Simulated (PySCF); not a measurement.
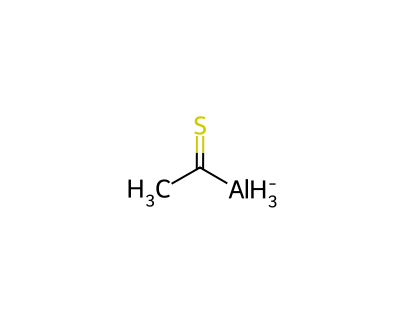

Source: calculation with PySCF.

The species has charge −1 and is a spin singlet.

> Transcribe the drawing into SMILES.

C[C]([AlH3-])=S

> Give the formula, hydrogens included.

C2H6AlS, charge -1.

> An optimisation with PBE0-D3(BJ)/def2-SVP gave a structure of which point group?

C1.

Cost: the PBE0-D3(BJ)/def2-SVP geometry optimisation behind this (10 atoms in its input) needed 37 s on one thread (processor not recorded).
